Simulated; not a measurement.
System: BeS (model cell, started as NiAs type), space group P6_3/mmc.

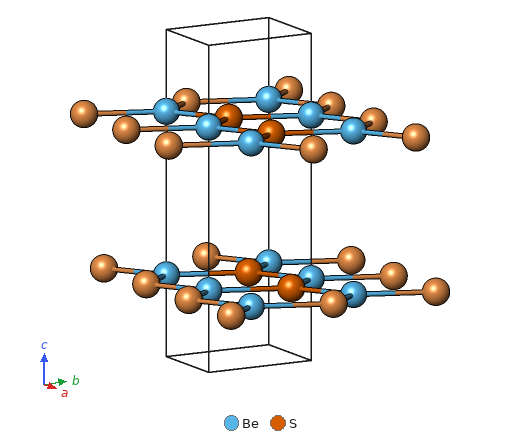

The structure (beryllium blue, sulfur orange). 2×1×1 cells are drawn. Some periodic images of atoms are drawn too.

The structure is hexagonal, space group P6_3/mmc (No. 194). Conventional cell: a = 3.437 Å, b = 3.437 Å, c = 7.598 Å, α = 90.00°, β = 90.00°, γ = 120.00°. Nearest to Be lie 3 S at 1.98 Å. Nearest to S lie 3 Be at 1.98 Å. Farther neighbours and most contacts between anions are not listed.

```cif
data_structure
_symmetry_space_group_name_H-M 'P 1'
_symmetry_Int_Tables_number 1
_cell_length_a 3.4371
_cell_length_b 3.4371
_cell_length_c 7.5979
_cell_angle_alpha 90.000
_cell_angle_beta 90.000
_cell_angle_gamma 120.000
_cell_volume 77.73
loop_
_atom_site_label
_atom_site_type_symbol
_atom_site_fract_x
_atom_site_fract_y
_atom_site_fract_z
_atom_site_occupancy
Be1 Be 0.00000 0.00000 0.75000 1
Be2 Be 0.00000 0.00000 0.25000 1
S3 S 0.33333 0.66667 0.25000 1
S4 S 0.66667 0.33333 0.75000 1
```

Method: DFT PBEsol, scalar-relativistic, plane waves, PAW; PAW set soft_1. Settings: cutoff 420 eV, 9×9×4 k-mesh, fixed occupations, PAW set soft 1. An optical mode within 15 cm⁻¹ of zero is at the mercy of small errors in the force constants, and even its sign is uncertain. The PAW files were made for PBE and serve the other functionals too. The starting cell was built on a prototype and not taken from a measurement, so the phase need not exist.

Question: What does the calculation give for the high-frequency dielectric tensor?

With one main axis (hexagonal system), two principal values must be equal and the third, along that axis, is free. The principal values of the high-frequency dielectric tensor are 3.04, 4.66 and 4.66.

High-frequency dielectric tensor:

```
4.66 0.00 0.00
0.00 4.66 0.00
0.00 0.00 3.04
```

Run time: 1.9 min on 4 threads of Arm Neoverse V2, shared host (DFPT phonons and Raman tensors, PBEsol, BeS, 4 atoms, k-mesh 9×9×4, cutoff 420 eV).

[Logs are printed without paths, hosts, clocks, repeated set-up lines and the standing remarks that a program may print on its own settings, such as how far it seeks lower states.]

[Hosts, paths, dates, database ids (printed as entryN), source tags and the programs' standing remarks are cut or masked in the printed files.]
